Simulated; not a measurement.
# Dielectric response of SiC (10-10) films

Wanted: ε of wurtzite SiC (10-10) by finite fields on slabs, and the band edges against the vacuum where run.

Calculated with an electronic-structure code; plane-wave DFT, r2SCAN, built-in PAW (set soft_1); PAW set soft_1, in the first sound run; inputs show where later runs differ.

### 1. Set-up

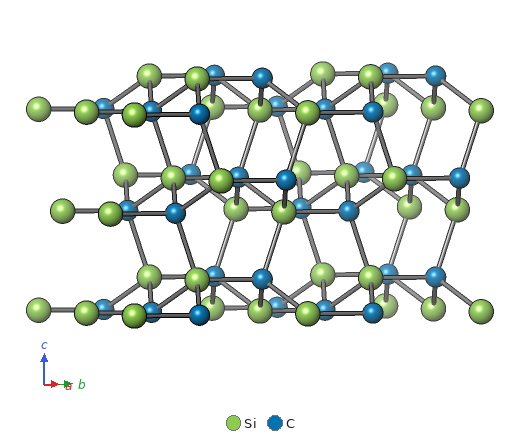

Start, viewed from the side, with the c axis up; silicon green, carbon blue. 2×2×1 cells are drawn. Some periodic images of atoms are drawn too.

The cell holds 12 atoms: 6 Si and 6 C. Its edges and angles: a = 3.080 Å, b = 5.050 Å, c = 24.224 Å, α = 90.0°, β = 90.0°, γ = 90.0°. It derives from SiC (wurtzite SiC). Vacuum lies along c.

### 2. Relaxation, 12 atoms, units 3

The structure is relaxed first, because levels and dipoles at a surface follow the positions of the outer atoms.

Contents of input.yaml:

```yaml
crystal:
  lattice:
    - [3.08, 0.0, 0.0]
    - [0.0, 5.05, 0.0]
    - [0.0, 0.0, 24.2238359019]
  atoms:
    - { symbol: Si, position: [0.0, 0.0, 0.3715348814] }
    - { symbol: C, position: [0.0, 0.375, 0.3715348814] }
    - { symbol: Si, position: [0.5, 0.5, 0.408239201] }
    - { symbol: C, position: [0.5, 0.875, 0.408239201] }
    - { symbol: Si, position: [0.5, 0.0, 0.4816478402] }
    - { symbol: C, position: [0.5, 0.375, 0.4816478402] }
    - { symbol: Si, position: [0.0, 0.5, 0.5183521598] }
    - { symbol: C, position: [0.0, 0.875, 0.5183521598] }
    - { symbol: Si, position: [0.0, 0.0, 0.591760799] }
    - { symbol: C, position: [0.0, 0.375, 0.591760799] }
    - { symbol: Si, position: [0.5, 0.5, 0.6284651186] }
    - { symbol: C, position: [0.5, 0.875, 0.6284651186] }
kpoints:
  mp_grid: { grid: [8, 6, 1] }
hamiltonian:
  xc: r2scan
  pseudopotentials: { kind: paw, paw: { folder: soft_1 } }
scf:
  occupations: { method: fixed }
  convergence: { dr2_threshold: 1.0e-09 }
efield:
  axis: 3
  dipole_correction: true
  ramp_position: 0.97
  ramp_width: 0.06
relax:
  f_tol: 0.003
  max_steps: 100
output:
  write_potential: true
  write_density: true
  volumetric_format: npy
```

The run is started by

```console
$ dft run input.yaml --threads 4 --pin off --max-ram 8192MiB --backend cpu --events-out ev --progress --plain --runs-dir out
```

Numbers of over 12 decimals in the logs are rounded to 6 here.

The log of the run:

```text
Engine: dft, x86_64-unknown-linux-gnu
Pseudopotentials: kind: paw
Pseudopotential: Si, paw, valence charge 4, recommended cutoff 500 eV (meta_gga), soft_1/Si.paw
Pseudopotential: C, paw, valence charge 4, recommended cutoff 500 eV (meta_gga), soft_1/C.paw
Functional definition: r2SCAN
  parameter k0 = 0.174
  parameter k1 = 0.065
  parameter a1 = 4.9479
  exchange = r2scan_x(k0 = k0, k1 = k1, a1 = a1)
  correlation = r2scan_c
Crystal: 12 atoms, lattice volume = 376.778 Å³
Basis set: ecut = 500 eV, 9633 PW (Γ), exchange–correlation on 96×160×720 points (64 copies of the dense FFT grid, shifted against one another)
Bands: 36, of which v1, the nominal top of the filled ones, is band 24 counted from 1 (23 counted from 0)
Symmetry: 2 space group operations
k-points: 20 of 48 (time reversal used)
Non-local potential: Si, projectors of the file, l = 0: 2, l = 1: 2, l = 2: 1
Non-local potential: C, projectors of the file, l = 0: 2, l = 1: 2, l = 2: 1
PAW form: soft (Blöchl's): semilocal exchange-correlation on the pseudo side does not see the compensation charge
PAW frozen core: Si, regenerated for the run's functional (the file was generated under x = pbe(κ = 0.804, μ = 0.219515), c = pbe(β = 0.066725))
PAW frozen core: C, regenerated for the run's functional (the file was generated under x = pbe(κ = 0.804, μ = 0.219515), c = pbe(β = 0.066725))
PAW one-centre angular grid: Si, 302 points (default); XC on 160 Gauss nodes
PAW one-centre angular grid: C, 302 points (default); XC on 219 of its mesh's 2255 points in the sphere
Initial density: superposition of atomic densities (neutral atoms: chi_scale 0, normalization atom)
Initial wavefunctions: pseudopotential atomic-orbital guess
Functional: x = r2scan, c = r2scan; τ floored in thin density (d = 2e-4 eV/Å³)
SCF iter   1: F=—  HF=-5351.815566 eV  |F-HF|=—  |Δ(HF+E_count)|=         —  Δρ=8.56e-2  dr2=4.28e1  dr2_τ=3.36e0  ethr=3.10e-3  p=0.000 e·Å  D=7.56e-14 V/Å  ΔV_dip=-0.00 eV  dr2_dipole=3.94e-8  V_vac-E_F(+/−)=9.48/9.48 eV  ⟨swp⟩=5.7  Hψ=3891  notcnv=0  defer=200
efield: sawtooth ramp at fractional position 0.9700 (set: `efield.ramp_position`, or a place that a band, a saddle search or an elastic batch's reference lends), width 0.0600; the density the first Hamiltonian is built on has a dipole p = 0.000 e·Å; the dipole correction subtracts the counter field D = 7.56e-14 V/Å, which shifts the + side's vacuum level by -0.00 eV against the − side's; the planar-averaged density in the ramp window peaks in size at 5.9e-8 e/Å³
preconditioner: auto → Resta (q_TF=auto, 1.935 Å⁻¹)  ε∞=2.1  [insulator: Δε(μ)=3.039 eV  Ē_g=12.714 eV  n_scr=36 (ndim 8)  ℏωp=13.3 eV  f_vac=0.571  ε∞_Penn≈2.1  vacuum switching on, ρ_ref=1.2e-2 e/Å³]
SCF iter   2: F=—  HF=-5341.663839 eV  |F-HF|=—  |Δ(HF+E_count)|=    1.02e1  Δρ=3.41e-2  dr2=5.47e0  dr2_τ=9.94e-1  ethr=3.10e-3  p=-0.000 e·Å  D=-4.79e-5 V/Å  ΔV_dip=0.00 eV  dr2_dipole=7.67e-7  V_vac-E_F(+/−)=5.08/5.08 eV  ⟨swp⟩=4.8  Hψ=2176  notcnv=0  defer=200  κ⁻¹=1.0e0(r=1)
SCF iter   3: F=—  HF=-5341.490911 eV  |F-HF|=—  |Δ(HF+E_count)|=   1.73e-1  Δρ=1.70e-2  dr2=1.31e0  dr2_τ=5.45e-2  ethr=3.10e-3  p=0.000 e·Å  D=1.19e-4 V/Å  ΔV_dip=-0.00 eV  dr2_dipole=1.24e-6  V_vac-E_F(+/−)=6.06/6.06 eV  ⟨swp⟩=3.0  Hψ=1294  notcnv=0  defer=200  κ⁻¹=4.8e-2(r=2)
SCF iter   4: F=—  HF=-5341.425618 eV  |F-HF|=—  |Δ(HF+E_count)|=   6.53e-2  Δρ=8.86e-3  dr2=1.76e-1  dr2_τ=6.96e-3  ethr=2.72e-3  p=-0.000 e·Å  D=-1.04e-4 V/Å  ΔV_dip=0.00 eV  dr2_dipole=1.24e-6  V_vac-E_F(+/−)=5.57/5.57 eV  ⟨swp⟩=2.5  Hψ=916  notcnv=0  defer=200  κ⁻¹=5.0e-3(r=3)
SCF iter   5: F=—  HF=-5341.451326 eV  |F-HF|=—  |Δ(HF+E_count)|=   2.57e-2  Δρ=2.56e-3  dr2=1.86e-2  dr2_τ=7.30e-4  ethr=3.67e-4  p=0.000 e·Å  D=2.01e-4 V/Å  ΔV_dip=-0.00 eV  dr2_dipole=4.88e-6  V_vac-E_F(+/−)=5.45/5.45 eV  ⟨swp⟩=2.9  Hψ=1291  notcnv=0  defer=200  κ⁻¹=9.4e-4(r=4)
SCF iter   6: F=—  HF=-5341.455802 eV  |F-HF|=—  |Δ(HF+E_count)|=   4.48e-3  Δρ=6.54e-4  dr2=2.09e-3  dr2_τ=6.59e-5  ethr=3.87e-5  p=-0.001 e·Å  D=-3.59e-4 V/Å  ΔV_dip=0.01 eV  dr2_dipole=1.55e-5  V_vac-E_F(+/−)=5.48/5.48 eV  ⟨swp⟩=2.6  Hψ=1014  notcnv=0  defer=200  κ⁻¹=1.6e-4(r=5)
SCF iter   7: F=—  HF=-5341.456321 eV  |F-HF|=—  |Δ(HF+E_count)|=   5.20e-4  Δρ=2.71e-4  dr2=2.57e-4  dr2_τ=6.35e-6  ethr=4.36e-6  p=0.001 e·Å  D=4.54e-4 V/Å  ΔV_dip=-0.01 eV  dr2_dipole=2.46e-5  V_vac-E_F(+/−)=5.46/5.47 eV  ⟨swp⟩=2.3  Hψ=1096  notcnv=0  defer=200  κ⁻¹=6.7e-6(r=6)
SCF iter   8: F=—  HF=-5341.456477 eV  |F-HF|=—  |Δ(HF+E_count)|=   1.55e-4  Δρ=1.33e-4  dr2=2.30e-4  dr2_τ=2.19e-6  ethr=5.36e-7  p=-0.002 e·Å  D=-8.53e-4 V/Å  ΔV_dip=0.02 eV  dr2_dipole=8.86e-5  V_vac-E_F(+/−)=5.47/5.45 eV  ⟨swp⟩=2.4  Hψ=1128  notcnv=0  defer=200  κ⁻¹=4.7e-6(r=7)
SCF iter   9: F=—  HF=-5341.456484 eV  |F-HF|=—  |Δ(HF+E_count)|=   6.91e-6  Δρ=5.28e-5  dr2=8.92e-6  dr2_τ=2.62e-7  ethr=4.78e-7  p=0.000 e·Å  D=6.00e-5 V/Å  ΔV_dip=-0.00 eV  dr2_dipole=4.05e-7  V_vac-E_F(+/−)=5.46/5.46 eV  ⟨swp⟩=2.2  Hψ=732  notcnv=0  defer=198  κ⁻¹=1.7e-7(r=8)
SCF iter  10: F=—  HF=-5341.456488 eV  |F-HF|=—  |Δ(HF+E_count)|=   4.52e-6  Δρ=1.25e-5  dr2=6.05e-7  dr2_τ=1.30e-8  ethr=1.86e-8  p=-0.000 e·Å  D=-1.33e-6 V/Å  ΔV_dip=0.00 eV  dr2_dipole=4.40e-12  V_vac-E_F(+/−)=5.46/5.46 eV  ⟨swp⟩=2.6  Hψ=1261  notcnv=0  defer=197  κ⁻¹=1.1e-7(r=8)
SCF iter  11: F=—  HF=-5341.456475 eV  |F-HF|=—  |Δ(HF+E_count)|=   1.31e-5  Δρ=4.95e-6  dr2=1.06e-7  dr2_τ=4.73e-9  ethr=1.26e-9  p=-0.000 e·Å  D=-3.44e-6 V/Å  ΔV_dip=0.00 eV  dr2_dipole=3.88e-10  V_vac-E_F(+/−)=5.46/5.46 eV  ⟨swp⟩=2.1  Hψ=1147  notcnv=0  defer=190  κ⁻¹=2.2e-7(r=8)
SCF iter  12: F=—  HF=-5341.456475 eV  |F-HF|=—  |Δ(HF+E_count)|=   1.19e-7  Δρ=2.21e-6  dr2=2.58e-8  dr2_τ=1.39e-9  ethr=2.21e-10  p=0.000 e·Å  D=1.24e-6 V/Å  ΔV_dip=-0.00 eV  dr2_dipole=3.55e-11  V_vac-E_F(+/−)=5.46/5.46 eV  ⟨swp⟩=2.0  Hψ=1006  notcnv=0  defer=190  κ⁻¹=8.1e-7(r=8)
SCF iter  13: F=—  HF=-5341.456475 eV  |F-HF|=—  |Δ(HF+E_count)|=   2.36e-8  Δρ=9.22e-7  dr2=3.51e-9  dr2_τ=8.92e-11  ethr=5.37e-11  p=-0.000 e·Å  D=-2.82e-7 V/Å  ΔV_dip=0.00 eV  dr2_dipole=5.98e-12  V_vac-E_F(+/−)=5.46/5.46 eV  ⟨swp⟩=2.2  Hψ=1079  notcnv=0  defer=190  κ⁻¹=3.5e-7(r=8)
SCF iter  14: F=-5341.456475 eV  HF=-5341.456475 eV  |F-HF|=6.68e-10  |Δ(HF+E_count)|=   5.32e-9  Δρ=3.54e-7  dr2=4.56e-10  dr2_τ=1.09e-11  ethr=2.08e-12  p=0.000 e·Å  D=1.96e-7 V/Å  ΔV_dip=-0.00 eV  dr2_dipole=1.26e-12  V_vac-E_F(+/−)=5.46/5.46 eV  ⟨swp⟩=9.9  Hψ=4523  notcnv=0
SCF 1 converged in 14 iterations: F = -5341.456475 eV  dr2 = 4.56e-10
[...]
SCF iter   3: F=—  HF=-5342.949227 eV  |F-HF|=—  |Δ(HF+E_count)|=   1.81e-5  Δρ=5.80e-6  dr2=9.19e-8  dr2_τ=2.19e-9  ethr=1.79e-9  p=-0.000 e·Å  D=-1.02e-7 V/Å  ΔV_dip=0.00 eV  dr2_dipole=3.55e-12  V_vac-E_F(+/−)=5.54/5.54 eV  ⟨swp⟩=2.6  Hψ=1041  notcnv=0  defer=124  κ⁻¹=4.5e-2(r=2)
SCF iter   4: F=—  HF=-5342.949227 eV  |F-HF|=—  |Δ(HF+E_count)|=  2.91e-10  Δρ=2.15e-6  dr2=1.21e-8  dr2_τ=3.77e-10  ethr=1.91e-10  p=0.000 e·Å  D=3.82e-7 V/Å  ΔV_dip=-0.00 eV  dr2_dipole=3.76e-12  V_vac-E_F(+/−)=5.54/5.54 eV  ⟨swp⟩=2.5  Hψ=1068  notcnv=0  defer=124  κ⁻¹=3.7e-3(r=3)
SCF iter   5: F=—  HF=-5342.949227 eV  |F-HF|=—  |Δ(HF+E_count)|=   3.58e-9  Δρ=9.51e-7  dr2=2.16e-9  dr2_τ=7.48e-11  ethr=2.52e-11  p=-0.000 e·Å  D=-6.23e-8 V/Å  ΔV_dip=0.00 eV  dr2_dipole=2.66e-12  V_vac-E_F(+/−)=5.54/5.54 eV  ⟨swp⟩=2.8  Hψ=1068  notcnv=0  defer=124  κ⁻¹=4.2e-4(r=4)
SCF iter   6: F=-5342.949227 eV  HF=-5342.949227 eV  |F-HF|=3.37e-11  |Δ(HF+E_count)|=   1.14e-9  Δρ=2.07e-7  dr2=1.13e-10  dr2_τ=8.03e-12  ethr=2.08e-12  p=0.000 e·Å  D=3.40e-7 V/Å  ΔV_dip=-0.00 eV  dr2_dipole=2.41e-12  V_vac-E_F(+/−)=5.54/5.54 eV  ⟨swp⟩=9.0  Hψ=4390  notcnv=0
SCF 8 converged in 6 iterations: F = -5342.949227 eV  dr2 = 1.13e-10
  greatest PAW one-centre occupation: 0.671 electrons in one spin orbital (limit 2), on the C atom at site 11 (counted from 0), in its partial waves of l = 0
relax step   8: F+E_penalty+E_count = -5342.94922693 eV  Δ(F+E_penalty+E_count) = -5.696e-6 eV  max|allowed force component| = 7.410e-4 eV/Å  Δτ_max = 0.0005 Å  (6 SCF iters, accepted)
NSCF: frozen V_eff on 20 k-points
the band table was solved once a step of the walk had ended and its energy, with any forces and stress, was formed, with the checks that follow a solve (5971 applications of the Hamiltonian). They found nothing against the state; the energy, forces and stress were not computed again (output.eigenvalues in the input reference)
iter 1 solved again at ethr=1.00e-12 eV; its pass at ethr=3.10e-3 eV (dr2=1.11e-10 eV) is discarded
SCF iter   1: F=—  HF=-5342.949227 eV  |F-HF|=—  |Δ(HF+E_count)|=         —  Δρ=2.07e-7  dr2=1.13e-10  dr2_τ=8.02e-12  ethr=1.00e-12  p=0.000 e·Å  D=3.40e-7 V/Å  ΔV_dip=-0.00 eV  dr2_dipole=2.41e-12  V_vac-E_F(+/−)=5.54/5.54 eV  ⟨swp⟩=2.0  Hψ=2663  notcnv=0
efield: sawtooth ramp at fractional position 0.9700 (kept from the solve that this one continues, or follows in the run), width 0.0600; the density the first Hamiltonian is built on has a dipole p = 0.000 e·Å; the dipole correction subtracts the counter field D = 3.40e-7 V/Å, which shifts the + side's vacuum level by -0.00 eV against the − side's; the planar-averaged density in the ramp window peaks in size at 2.4e-7 e/Å³
preconditioner: auto → Resta (q_TF=auto, 1.935 Å⁻¹)  ε∞=2.3  [insulator: Δε(μ)=1.654 eV  Ē_g=11.755 eV  n_scr=36 (ndim 8)  ℏωp=13.3 eV  f_vac=0.600  ε∞_Penn≈2.3  vacuum switching on, ρ_ref=1.0e-2 e/Å³]
SCF iter   2: F=-5342.949227 eV  HF=-5342.949227 eV  |F-HF|=6.28e-11  |Δ(HF+E_count)|=  3.82e-11  Δρ=1.09e-7  dr2=3.24e-11  dr2_τ=9.55e-13  ethr=1.00e-12  p=-0.000 e·Å  D=-1.41e-9 V/Å  ΔV_dip=0.00 eV  dr2_dipole=1.27e-12  V_vac-E_F(+/−)=5.54/5.54 eV  ⟨swp⟩=8.0  Hψ=3691  notcnv=0
SCF 9 converged in 2 iterations: F = -5342.949227 eV  dr2 = 3.24e-11
NSCF: frozen V_eff on 20 k-points
the band table was solved once a step of the walk had ended and its energy, with any forces and stress, was formed, with the checks that follow a solve (3721 applications of the Hamiltonian). They found nothing against the state; the energy, forces and stress were not computed again (output.eigenvalues in the input reference)
WARN: The output density's exchange-correlation potential varies sharply where the density is thin. Do not read a vacuum level from v_tot or v_xc, or from such a field of the output density. On a cell that repeats whose density bears no net charge and no dipole along the vacuum's axis use v_es (v_loc + v_h of the components); under efield.dipole_correction with no amplitude use v_es + v_field, which holds any externa [...]
SCF converged after 2 iterations
Stability not checked: this state was not tested for a lower state beside it, because the mixer in use, unlike msr1, does not test its closes by its own steps (another_mixer; see scf.mixing.algorithm and scf.lower_state_search)
Free energy (F): -5342.949227 eV
Harris-Foulkes:  -5342.949227 eV  (|F-HF|=6.28e-11)
Internal energy: -5342.949227 eV  (E = F + TS)
E sigma→0 (E₀):  -5342.949227 eV
Fermi energy:    -0.532853 eV
Dipole field:    D = 0.000001 V/Å  (p = 0.000002 e·Å, saw-weighted, corrected)
Work function:   Φ+ = 5.5440 eV   Φ− = 5.5440 eV
Levels:          The Fermi level and band energies are counted from a zero that moves with the ramp; work functions are not
--- Per-component energies (eV) ---
  E_band       = -329.415037
  E_kinetic    = 796.537025
  E_local      = -25896.619550  (includes V_loc(G=0)·N_el)
  E_nonlocal   = 267.002781
  E_hartree    = 12614.360054
  E_xc         = -604.996926
  E_vxc        = -702.597330  (∫ρ·V_xc dr)
  E_paw        = -3719.400284  (= ΣΔE_a)
  E_vpaw       = -56.008891  (= ΣTr[D̂ρ^β])
  E_aug_tail   = 0.000092  (compensation charges beyond the density's cutoff)
  E_vtau       = 33.550940  (kinetic-family band-sum trace: ∫τ·v_τ [+ j·A + Jᵃ·Aᵃ] dr)
  E_efield     = 0.000000  (sawtooth field / dipole correction)
  E_vefield    = 0.000000  (∫n·V_field dr)
  E_ewald      = 11200.774824
  E_core_change = -0.607242  (= ΣΔE_core)
  E_smearing   = -0.000000  (= −TS)
  E_closure    = -0.000000  (closes the sum)
  Σ components = -5342.949227   (vs F -5342.949227, Δ=0.00e0)
--- Forces (eV/Å), atoms counted from 1 ---
  atom   1  Si     0.00000000    -0.00030480     0.00027428
  atom   2  C      0.00000000     0.00074100     0.00004943
  atom   3  Si     0.00000000     0.00009159    -0.00040096
  atom   4  C      0.00000000    -0.00052351    -0.00007968
  atom   5  Si     0.00000000    -0.00007605     0.00001612
  atom   6  C      0.00000000     0.00006555     0.00031546
  atom   7  Si     0.00000000    -0.00007564    -0.00002343
  atom   8  C      0.00000000     0.00006573    -0.00030900
  atom   9  Si     0.00000000     0.00009022     0.00039675
  atom  10  C      0.00000000    -0.00052337     0.00008461
  atom  11  Si     0.00000000    -0.00030357    -0.00027616
  atom  12  C      0.00000000     0.00073990    -0.00004819
  max |Σ_I F_I| component: 1.29e-5 eV/Å
--- Band table (eV; the first three rows and the last of 20) ---
  k-point 0: bands = [... 20 lower, -1.3750, -1.2956, -0.9959, -0.5545, 2.1524, 2.4105, 2.9110, 3.5485, ... 8 higher]
  k-point 1: bands = [... 20 lower, -1.8072, -1.4109, -1.1367, -0.6878, 2.1216, 2.4307, 2.8352, 3.3149, ... 8 higher]
  k-point 2: bands = [... 20 lower, -2.0777, -1.4875, -1.4669, -0.8821, 1.9856, 2.2227, 3.0706, 3.2295, ... 8 higher]
  k-point 19: bands = [... 20 lower, -2.8607, -2.8607, -1.0337, -1.0337, 1.1208, 1.1208, 3.5344, 3.5344, ... 8 higher]
--- Relaxed structure (8 steps of the walk, 7 accepted, 0 SCFs on fresh bases) ---
  F+E_penalty+E_count = -5342.94922693 eV   max|allowed force component| = 7.410e-4 eV/Å
  atoms:
    - { symbol: Si, position: [0.0, 0.023457, 0.382148] }
    - { symbol: C, position: [0.0, 0.364088, 0.375795] }
    - { symbol: Si, position: [0.5, 0.491816, 0.405201] }
    - { symbol: C, position: [0.5, 0.865367, 0.406555] }
    - { symbol: Si, position: [0.5, 0.00296452, 0.482868] }
    - { symbol: C, position: [0.5, 0.377307, 0.482213] }
    - { symbol: Si, position: [0.0, 0.502965, 0.517132] }
    - { symbol: C, position: [0.0, 0.877307, 0.517787] }
    - { symbol: Si, position: [0.0, -0.00818401, 0.594799] }
    - { symbol: C, position: [0.0, 0.365367, 0.593445] }
    - { symbol: Si, position: [0.5, 0.523457, 0.617852] }
    - { symbol: C, position: [0.5, 0.864088, 0.624205] }
```

Run time: 79 s. Hardware: 4 threads of Intel Xeon Platinum 8488C (Sapphire Rapids), shared host; peak memory 1.6 GiB; 5.1 min of CPU time.

The steps of the relaxation:

```tsv
step	energy less that of the first step (eV)	largest force component (eV/Å)
1	0.0000	2.5991
2	-1.0699	1.7226
3	-1.3779	2.0228
4	-1.4879	0.1393
5	-1.4873	0.1855
6	-1.4927	0.0296
7	-1.4927	0.0051
8	-1.4928	0.0007
```

Relaxation step 5 was tried and not accepted.

The run keeps the 2 symmetry operations that it works with, so distortions that break them were not tested.

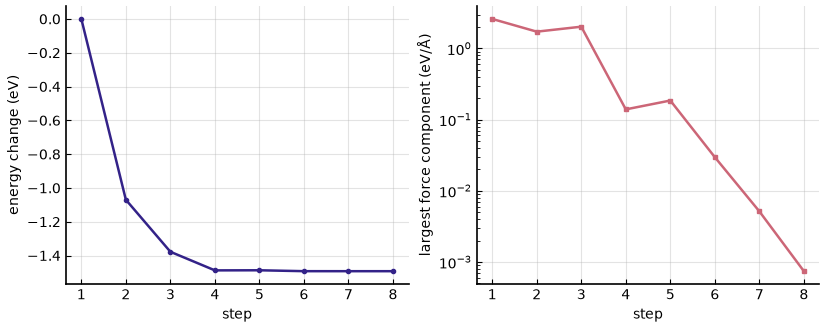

Energy and largest force along the relaxation.

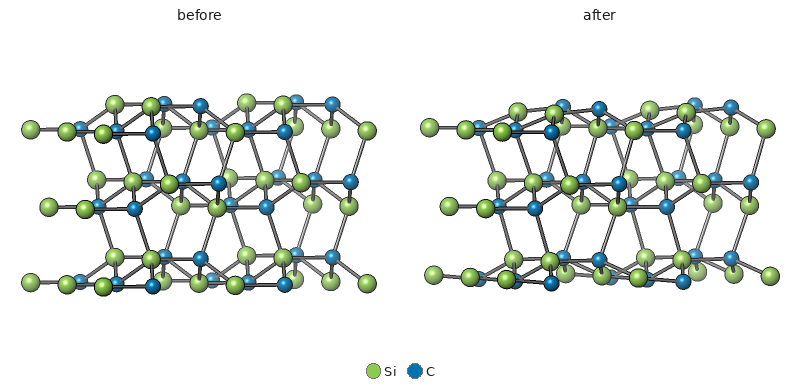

Before and after, at one scale.

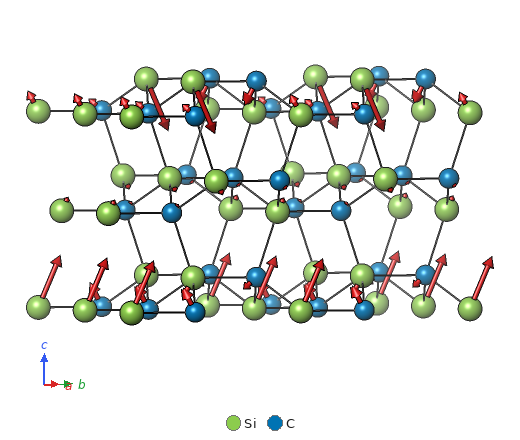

Displacements in the relaxation, exaggerated; the longest in the cell stands for 0.28 Å. 2×2×1 cells are drawn. Some periodic images of atoms are drawn too.

The atoms that moved most (Å):

```tsv
atom	dx	dy	dz	length
Si1	0.000	0.118	0.257	0.283
Si11	0.000	0.118	-0.257	0.283
C12	0.000	-0.055	-0.103	0.117
C2	0.000	-0.055	0.103	0.117
Si9	0.000	-0.041	0.074	0.084
Si3	0.000	-0.041	-0.074	0.084
C4	0.000	-0.049	-0.041	0.063
C10	0.000	-0.049	0.041	0.063
```

This step gave:

| Quantity | Value |
| --- | --- |
| gap on the k-mesh | 1.654 eV |
| dipole along the normal | 2.30e-6 e·Å |
| ionisation energy, upper face | 5.544 eV |
| electron affinity, upper face | 3.890 eV |

Running mean over 2.667 Å of the planar mean; the ramp of the sawtooth is left out. Electron's electrostatic potential energy less the highest filled level against z:

```tsv
z (Å)	electron's electrostatic potential energy less the highest filled level (eV)
4	5.54
6	5.52
8	0.734
10	-7.22
12	-6.84
14	-7.40
16	-0.872
18	5.49
20	5.54
```

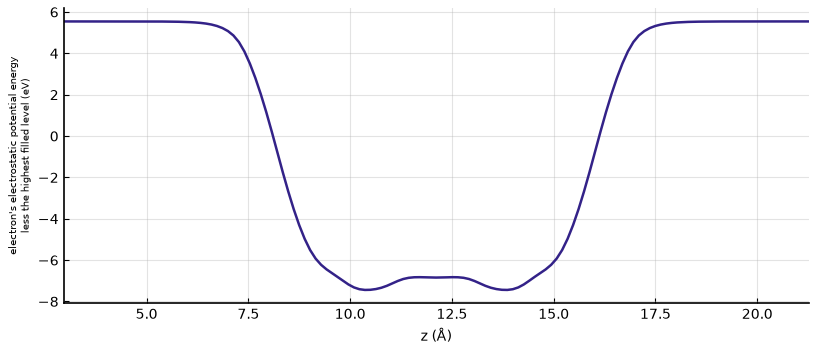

Electron's electrostatic potential energy less the highest filled level, plotted against z.

The relaxation took 8 steps and lowered the energy by 1.5 eV; the largest force on the free atoms ends at 7.4e-4 eV/Å.

The gap is 1.65 eV, with the valence edge 5.54 eV and the conduction edge 3.89 eV under the upper vacuum level.

(Continued in part 2 of 5.)

[Logs are printed without paths, hosts, clocks, repeated set-up lines and the standing remarks that a program may print on its own settings, such as how far it seeks lower states.]

[Hosts, paths, dates, database ids (printed as entryN), source tags and the programs' standing remarks are cut or masked in the printed files.]

[Maps of the electrostatic potential energy from the program leave out the sawtooth potential of an applied field or a dipole correction, so their vacuum need not be flat; planar profiles and work functions include it.]
